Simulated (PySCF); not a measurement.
**C₃H₇BO₂: core binding energies at several levels of theory**

How much do the core binding energies of C₃H₇BO₂ (`C=CCB(O)O`) depend on the level of theory, and what does each level cost?

Programs: PySCF 2.14.0, with density-fitted response routines of our own. Each step states its level of theory. These are calculated values for one molecule in the gas phase, unless marked as measured. Atoms are numbered from 0 throughout.

## 1. The starting structure

13 atoms, charge 0, multiplicity 1; geometry from: GFN2-xTB. The atoms were then displaced at random by about 0.01 Å, so the start is not that level's minimum.

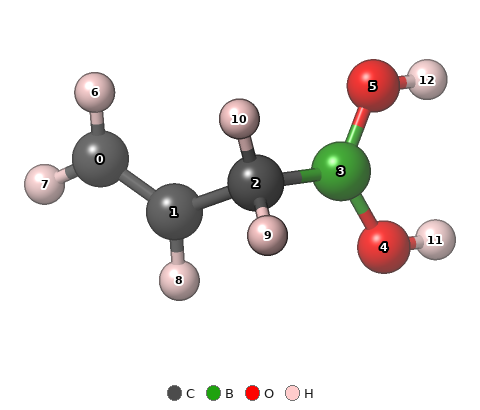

The starting geometry (carbon dark grey, boron green, oxygen red, hydrogen pink), atoms numbered; sticks join atoms by distance.

## 2. Relaxing the molecule at PBE0-D3(BJ)/def2-SVP

What the job is given:

```
{"job": {"xc": "PBE0", "basis": "def2-SVP", "d3": "d3bj", "grid": 1, "shake": 0.01, "kind": "geom"}, "charge": 0, "multiplicity": 1}
C      2.276520     0.016010    -0.162570
C      1.115320     0.631940     0.147400
C     -0.025470    -0.019410     0.879150
B     -1.238230    -0.198480    -0.080970
O     -1.979660     0.892810    -0.443130
O     -1.571590    -1.445010    -0.508030
H      2.462890    -0.983520     0.108960
H      3.051080     0.554200    -0.714930
H      0.937740     1.667130    -0.125170
H     -0.283950     0.616030     1.740900
H      0.311940    -0.985050     1.281380
H     -2.712790     0.779290    -1.020220
H     -2.337980    -1.542830    -1.113100
```

Launch:

```bash
$ OMP_NUM_THREADS=1 python probes_run.py task.json out
```

The driver reads the jobs from task.json and runs them one after another.

The program printed:

```text
step   0  E = -293.36763192  max force = 0.043507
step   1  E = -293.37112487  max force = 0.007619
step   2  E = -293.37164621  max force = 0.003041
step   3  E = -293.37182594  max force = 0.003360
step   4  E = -293.37190214  max force = 0.002045
step   5  E = -293.37191199  max force = 0.001280
step   6  E = -293.37194593  max force = 0.000281
step   7  E = -293.37195728  max force = 0.000320
optimisation converged
```

Wall time 33 s (1 thread of Arm Neoverse V2, shared host); peak memory 0.51 GiB.

Along the way:

```tsv
step	energy from step 0 (eV)	largest force component (eV/Å)
0	0.0000	2.2372
1	-0.0950	0.3918
2	-0.1092	0.1564
3	-0.1141	0.1728
4	-0.1162	0.1052
5	-0.1165	0.0658
6	-0.1174	0.0144
7	-0.1177	0.0165
```

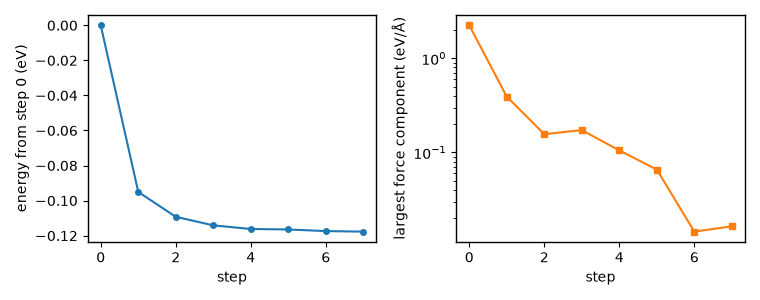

Energy and largest force along the relaxation.

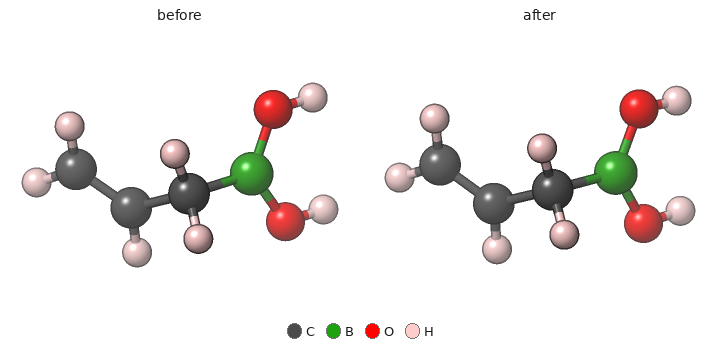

Before and after, at one scale.

Close pairs (by a distance rule), those that changed most:

```tsv
bond	before (Å)	after (Å)	change (Å)
C0–H6	1.052	1.095	+0.043
C2–B3	1.557	1.580	+0.023
O4–H11	0.940	0.962	+0.022
O5–H12	0.981	0.962	-0.019
C0–C1	1.350	1.335	-0.015
C1–H8	1.085	1.098	+0.013
C1–C2	1.504	1.497	-0.006
B3–O5	1.359	1.364	+0.005
```

The final coordinates are the input of the step that follows.

```tsv
at the end point	value
point group (found at 0.08 Å tolerance)	C1
rotational constants (GHz, main isotopes)	6.341, 2.102, 1.822
dipole moment (D)	3.02
```

## 3. Core-electron binding energies: SCAN, X2C

What the job is given:

```
{"job": {"kind": "xps"}, "charge": 0, "multiplicity": 1}
C      2.260774    -0.035497    -0.143246
C      1.127966     0.580483     0.203023
C     -0.035300    -0.055088     0.899633
B     -1.261536    -0.159969    -0.091827
O     -1.882870     0.999427    -0.460946
O     -1.628576    -1.393830    -0.542627
H      2.433799    -1.090159     0.095518
H      3.056507     0.492722    -0.675260
H      1.002463     1.637715    -0.064111
H     -0.340213     0.571022     1.756708
H      0.232521    -1.052756     1.278085
H     -2.595791     0.899796    -1.098689
H     -2.361229    -1.405015    -1.166140
```

Level: delta-SCF UKS SCAN, pcX-2 on the ionised atom, pcseg-1 elsewhere, spin-free X2C.

The program printed:

```text
ground state, core basis on atom 0 (C), 150 functions
  cycle   1  E = -293.72496421  |g| = 9.18e-01
  cycle   2  E = -293.51520442  |g| = 1.38e+00
  cycle   3  E = -293.89497471  |g| = 1.12e-01
  cycle   4  E = -293.89751221  |g| = 3.66e-02
  cycle   5  E = -293.89784750  |g| = 7.22e-03
  cycle   6  E = -293.89785774  |g| = 4.02e-03
  cycle   7  E = -293.89786064  |g| = 1.83e-03
  cycle   8  E = -293.89785926  |g| = 3.36e-04
  E(ground) = -293.91244997 Eh
hole in C 1s of atom 0
  cycle   1  E = -282.67368014  |g| = 1.50e+00
  cycle   2  E = -281.92648269  |g| = 1.84e+00
  cycle   3  E = -283.16868585  |g| = 4.10e-01
  cycle   4  E = -283.22369177  |g| = 2.19e-01
  cycle   5  E = -283.24988009  |g| = 4.95e-02
  cycle   6  E = -283.25085803  |g| = 2.02e-02
  cycle   7  E = -283.25100905  |g| = 8.41e-03
  cycle   8  E = -283.25105380  |g| = 2.44e-03
  cycle   9  E = -283.25106495  |g| = 1.38e-03
  cycle  10  E = -283.25106816  |g| = 5.73e-04
  cycle  11  E = -283.25106924  |g| = 3.99e-04
  E(ion) = -283.26476392 Eh   <S^2> = 0.7843   hole on atom = 1.000   binding energy = 289.738 eV
ground state, core basis on atom 1 (C), 150 functions
  cycle   1  E = -293.89848906  |g| = 6.26e-02
  cycle   2  E = -293.89769214  |g| = 6.20e-02
  cycle   3  E = -293.89831633  |g| = 3.88e-02
  cycle   4  E = -293.89871840  |g| = 5.90e-03
  cycle   5  E = -293.89872705  |g| = 8.37e-04
  cycle   6  E = -293.89872877  |g| = 3.59e-04
  E(ground) = -293.91319798 Eh
hole in C 1s of atom 1
  cycle   1  E = -282.65474292  |g| = 1.51e+00
  cycle   2  E = -281.83274713  |g| = 1.92e+00
  cycle   3  E = -283.10910694  |g| = 5.08e-01
  cycle   4  E = -283.17467791  |g| = 3.11e-01
  cycle   5  E = -283.22708847  |g| = 6.95e-02
  cycle   6  E = -283.22939683  |g| = 2.50e-02
  cycle   7  E = -283.22974688  |g| = 1.43e-02
  cycle   8  E = -283.22992387  |g| = 9.03e-03
  cycle   9  E = -283.23003872  |g| = 5.48e-03
  cycle  10  E = -283.23013582  |g| = 3.90e-03
  cycle  11  E = -283.23019242  |g| = 3.15e-03
  cycle  12  E = -283.23021672  |g| = 1.65e-03
  cycle  13  E = -283.23022369  |g| = 6.82e-04
  cycle  14  E = -283.23022396  |g| = 2.12e-04
  E(ion) = -283.24359867 Eh   <S^2> = 0.8488   hole on atom = 1.000   binding energy = 290.335 eV
ground state, core basis on atom 2 (C), 150 functions
  cycle   1  E = -293.89627982  |g| = 5.92e-02
  cycle   2  E = -293.89610333  |g| = 3.35e-02
  cycle   3  E = -293.89607197  |g| = 3.43e-02
  cycle   4  E = -293.89637266  |g| = 8.83e-03
  cycle   5  E = -293.89639339  |g| = 5.58e-04
  cycle   6  E = -293.89639261  |g| = 1.80e-04
  E(ground) = -293.91078230 Eh
hole in C 1s of atom 2
  cycle   1  E = -282.67534066  |g| = 1.51e+00
  cycle   2  E = -282.00260398  |g| = 1.81e+00
  cycle   3  E = -283.14314491  |g| = 4.46e-01
  cycle   4  E = -283.17007000  |g| = 3.53e-01
  cycle   5  E = -283.23773984  |g| = 5.65e-02
  cycle   6  E = -283.23890851  |g| = 2.76e-02
  cycle   7  E = -283.23921348  |g| = 9.18e-03
  cycle   8  E = -283.23924032  |g| = 5.12e-03
  cycle   9  E = -283.23925401  |g| = 1.73e-03
  cycle  10  E = -283.23925724  |g| = 1.30e-03
  cycle  11  E = -283.23926027  |g| = 7.52e-04
  cycle  12  E = -283.23926205  |g| = 5.98e-04
  cycle  13  E = -283.23926420  |g| = 4.79e-04
  E(ion) = -283.25198363 Eh   <S^2> = 0.7673   hole on atom = 1.000   binding energy = 290.041 eV
ground state, core basis on atom 3 (B), 150 functions
  cycle   1  E = -293.89508394  |g| = 5.56e-02
  cycle   2  E = -293.89487324  |g| = 4.81e-02
  cycle   3  E = -293.89528458  |g| = 2.03e-02
  cycle   4  E = -293.89535442  |g| = 8.18e-03
  cycle   5  E = -293.89537058  |g| = 2.13e-03
  cycle   6  E = -293.89537255  |g| = 3.99e-04
  E(ground) = -293.91084707 Eh
hole in B 1s of atom 3
  cycle   1  E = -286.25494402  |g| = 1.18e+00
  cycle   2  E = -284.39055288  |g| = 1.92e+00
  cycle   3  E = -286.43534340  |g| = 5.92e-01
  cycle   4  E = -286.62252403  |g| = 2.19e-01
  cycle   5  E = -286.63914748  |g| = 1.21e-01
  cycle   6  E = -286.64460567  |g| = 4.31e-02
  cycle   7  E = -286.64531973  |g| = 1.27e-02
  cycle   8  E = -286.64535445  |g| = 1.14e-02
  cycle   9  E = -286.64540837  |g| = 3.23e-03
  cycle  10  E = -286.64541668  |g| = 1.84e-03
  cycle  11  E = -286.64542090  |g| = 1.41e-03
  cycle  12  E = -286.64542440  |g| = 9.84e-04
  cycle  13  E = -286.64542907  |g| = 7.77e-04
  cycle  14  E = -286.64543318  |g| = 6.25e-04
  cycle  15  E = -286.64543947  |g| = 3.96e-04
  E(ion) = -286.66063082 Eh   <S^2> = 0.7771   hole on atom = 1.000   binding energy = 197.288 eV
ground state, core basis on atom 4 (O), 150 functions
  cycle   1  E = -293.92598681  |g| = 9.97e-02
  cycle   2  E = -293.92527153  |g| = 7.71e-02
  cycle   3  E = -293.92570602  |g| = 5.78e-02
  cycle   4  E = -293.92626323  |g| = 7.33e-03
  cycle   5  E = -293.92627558  |g| = 9.58e-04
  cycle   6  E = -293.92627455  |g| = 4.26e-04
  E(ground) = -293.93814174 Eh
hole in O 1s of atom 4
  cycle   1  E = -273.30565944  |g| = 2.22e+00
  cycle   2  E = -271.17629299  |g| = 2.55e+00
  cycle   3  E = -273.72299522  |g| = 8.64e-01
  cycle   4  E = -274.05434660  |g| = 3.44e-01
  cycle   5  E = -274.09239628  |g| = 1.83e-01
  cycle   6  E = -274.10280132  |g| = 9.02e-02
  cycle   7  E = -274.10663661  |g| = 1.80e-02
  cycle   8  E = -274.10674512  |g| = 1.09e-02
  cycle   9  E = -274.10680565  |g| = 2.52e-03
  cycle  10  E = -274.10680917  |g| = 9.82e-04
  cycle  11  E = -274.10680925  |g| = 2.66e-04
  E(ion) = -274.11998277 Eh   <S^2> = 0.7613   hole on atom = 1.000   binding energy = 539.280 eV
```

It took 31 s on 1 thread of Arm Neoverse V2, shared host; peak memory 0.52 GiB.

Binding energies by hole, beside the orbital energy of the ground state; the difference holds orbital relaxation and, for a density functional, its self-interaction error:

```tsv
hole	stands for	environment	ΔSCF (eV)	−ε (eV)	⟨S²⟩
C1s on C0	C0	terminal =CH2 carbon	289.74	273.1	0.784
C1s on C1	C1	alkene CH	290.33	273.6	0.849
C1s on C2	C2	allylic sp3 CH2 bonded to B	290.04	273.0	0.767
B1s on B3	B3	boron bonded to C, 2 O	197.29	181.0	0.777
O1s on O4	O4, O5	oxygen bonded to B, H	539.28	517.1	0.761
```

Each hole run stands for the others of its class of like atoms.

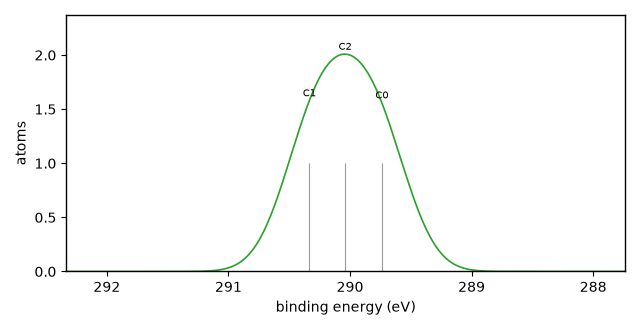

The C1s photoelectron lines, weighted by the number of atoms. Lines are broadened to a width of 0.60 eV (Gaussian).

## 4. Core-electron binding energies: B3LYP, X2C

The job, as its differences from that of step 3:

```diff
@@ -1,2 +1,2 @@
-{"job": {"kind": "xps"}, "charge": 0, "multiplicity": 1}
+{"job": {"kind": "xps", "xc": "B3LYP"}, "charge": 0, "multiplicity": 1}
 C      2.260774    -0.035497    -0.143246
```

Method: delta-SCF UKS B3LYP, pcX-2 on the ionised atom, pcseg-1 elsewhere, spin-free X2C.

The program printed:

```text
ground state, core basis on atom 0 (C), 150 functions
  cycle   1  E = -293.88639751  |g| = 9.02e-01
  cycle   2  E = -293.72879447  |g| = 1.29e+00
  cycle   3  E = -294.04595684  |g| = 8.61e-02
  cycle   4  E = -294.04738032  |g| = 3.47e-02
  cycle   5  E = -294.04766710  |g| = 9.48e-03
  cycle   6  E = -294.04768387  |g| = 4.41e-03
  cycle   7  E = -294.04768940  |g| = 5.23e-04
  cycle   8  E = -294.04768974  |g| = 1.54e-04
  E(ground) = -294.04789565 Eh
hole in C 1s of atom 0
  cycle   1  E = -282.82549043  |g| = 1.51e+00
  cycle   2  E = -282.23641881  |g| = 1.78e+00
  cycle   3  E = -283.34512716  |g| = 3.24e-01
  cycle   4  E = -283.38112233  |g| = 1.57e-01
  cycle   5  E = -283.39371677  |g| = 2.84e-02
  cycle   6  E = -283.39407833  |g| = 1.10e-02
  cycle   7  E = -283.39412998  |g| = 3.36e-03
  cycle   8  E = -283.39414398  |g| = 1.59e-03
  cycle   9  E = -283.39414798  |g| = 1.21e-03
  cycle  10  E = -283.39414936  |g| = 5.36e-04
  cycle  11  E = -283.39414897  |g| = 1.40e-04
  E(ion) = -283.39432844 Eh   <S^2> = 0.7677   hole on atom = 1.000   binding energy = 289.898 eV
ground state, core basis on atom 1 (C), 150 functions
  cycle   1  E = -294.04834771  |g| = 4.36e-02
  cycle   2  E = -294.04821496  |g| = 2.87e-02
  cycle   3  E = -294.04827454  |g| = 2.40e-02
  cycle   4  E = -294.04841788  |g| = 3.31e-03
  cycle   5  E = -294.04842043  |g| = 1.78e-04
  E(ground) = -294.04846073 Eh
hole in C 1s of atom 1
  cycle   1  E = -282.80885232  |g| = 1.52e+00
  cycle   2  E = -282.12588976  |g| = 1.86e+00
  cycle   3  E = -283.29623903  |g| = 4.14e-01
  cycle   4  E = -283.34646550  |g| = 2.28e-01
  cycle   5  E = -283.37318823  |g| = 3.84e-02
  cycle   6  E = -283.37388382  |g| = 1.34e-02
  cycle   7  E = -283.37398994  |g| = 5.64e-03
  cycle   8  E = -283.37403100  |g| = 3.53e-03
  cycle   9  E = -283.37405818  |g| = 1.87e-03
  cycle  10  E = -283.37407285  |g| = 9.97e-04
  cycle  11  E = -283.37407330  |g| = 4.80e-04
  E(ion) = -283.37410592 Eh   <S^2> = 0.7799   hole on atom = 1.000   binding energy = 290.464 eV
ground state, core basis on atom 2 (C), 150 functions
  cycle   1  E = -294.04599951  |g| = 4.17e-02
  cycle   2  E = -294.04599197  |g| = 1.30e-02
  cycle   3  E = -294.04599577  |g| = 1.22e-02
  cycle   4  E = -294.04602926  |g| = 1.64e-03
  cycle   5  E = -294.04603016  |g| = 2.26e-04
  E(ground) = -294.04596049 Eh
hole in C 1s of atom 2
  cycle   1  E = -282.82919367  |g| = 1.52e+00
  cycle   2  E = -282.31720892  |g| = 1.73e+00
  cycle   3  E = -283.33186773  |g| = 3.40e-01
  cycle   4  E = -283.35426344  |g| = 2.45e-01
  cycle   5  E = -283.38424133  |g| = 3.12e-02
  cycle   6  E = -283.38463427  |g| = 1.31e-02
  cycle   7  E = -283.38470862  |g| = 3.10e-03
  cycle   8  E = -283.38471226  |g| = 1.58e-03
  cycle   9  E = -283.38471432  |g| = 6.20e-04
  cycle  10  E = -283.38471472  |g| = 3.98e-04
  E(ion) = -283.38467691 Eh   <S^2> = 0.7591   hole on atom = 1.000   binding energy = 290.108 eV
ground state, core basis on atom 3 (B), 150 functions
  cycle   1  E = -294.04673647  |g| = 3.64e-02
  cycle   2  E = -294.04674307  |g| = 2.03e-02
  cycle   3  E = -294.04680371  |g| = 1.15e-02
  cycle   4  E = -294.04682716  |g| = 2.98e-03
  cycle   5  E = -294.04682892  |g| = 4.34e-04
  E(ground) = -294.04692421 Eh
hole in B 1s of atom 3
  cycle   1  E = -286.38881773  |g| = 1.18e+00
  cycle   2  E = -284.66431719  |g| = 1.85e+00
  cycle   3  E = -286.58650655  |g| = 5.78e-01
  cycle   4  E = -286.76388876  |g| = 1.96e-01
  cycle   5  E = -286.77855005  |g| = 1.02e-01
  cycle   6  E = -286.78246524  |g| = 3.67e-02
  cycle   7  E = -286.78297460  |g| = 7.03e-03
  cycle   8  E = -286.78299440  |g| = 4.56e-03
  cycle   9  E = -286.78300244  |g| = 1.25e-03
  cycle  10  E = -286.78300338  |g| = 5.47e-04
  cycle  11  E = -286.78300357  |g| = 2.74e-04
  E(ion) = -286.78312941 Eh   <S^2> = 0.7598   hole on atom = 1.000   binding energy = 197.658 eV
ground state, core basis on atom 4 (O), 150 functions
  cycle   1  E = -294.07479411  |g| = 6.74e-02
  cycle   2  E = -294.07465100  |g| = 3.76e-02
  cycle   3  E = -294.07466928  |g| = 3.60e-02
  cycle   4  E = -294.07489219  |g| = 2.68e-03
  cycle   5  E = -294.07489331  |g| = 7.08e-04
  cycle   6  E = -294.07489344  |g| = 1.78e-04
  E(ground) = -294.07512164 Eh
hole in O 1s of atom 4
  cycle   1  E = -273.46733885  |g| = 2.23e+00
  cycle   2  E = -271.52037789  |g| = 2.51e+00
  cycle   3  E = -273.94815343  |g| = 7.77e-01
  cycle   4  E = -274.22888355  |g| = 2.75e-01
  cycle   5  E = -274.25621654  |g| = 1.28e-01
  cycle   6  E = -274.26122950  |g| = 6.61e-02
  cycle   7  E = -274.26316374  |g| = 9.25e-03
  cycle   8  E = -274.26318983  |g| = 5.11e-03
  cycle   9  E = -274.26320199  |g| = 1.33e-03
  cycle  10  E = -274.26320327  |g| = 5.53e-04
  cycle  11  E = -274.26320288  |g| = 1.32e-04
  E(ion) = -274.26348037 Eh   <S^2> = 0.7565   hole on atom = 1.000   binding energy = 539.102 eV
```

Wall time 34 s (1 thread of Arm Neoverse V2, shared host); peak memory 0.6 GiB.

Binding energies by hole, beside the orbital energy of the ground state; the difference holds orbital relaxation and, for a density functional, its self-interaction error:

```tsv
hole	stands for	environment	ΔSCF (eV)	−ε (eV)	⟨S²⟩
C1s on C0	C0	terminal =CH2 carbon	289.90	276.5	0.768
C1s on C1	C1	alkene CH	290.46	276.9	0.780
C1s on C2	C2	allylic sp3 CH2 bonded to B	290.11	276.3	0.759
B1s on B3	B3	boron bonded to C, 2 O	197.66	184.7	0.760
O1s on O4	O4, O5	oxygen bonded to B, H	539.10	521.4	0.756
```

Each hole run stands for the others of its class of like atoms.

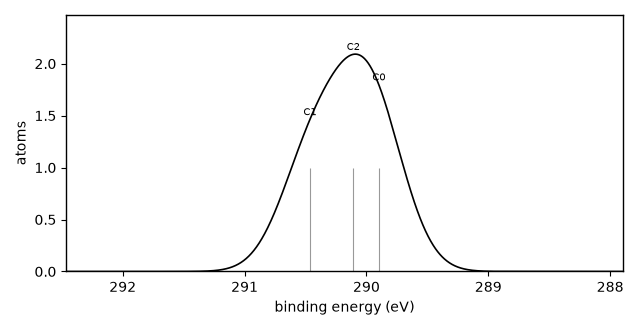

The C1s photoelectron lines, weighted by the number of atoms. Lines are broadened to a width of 0.60 eV (Gaussian).

[end of part 1 of 4]
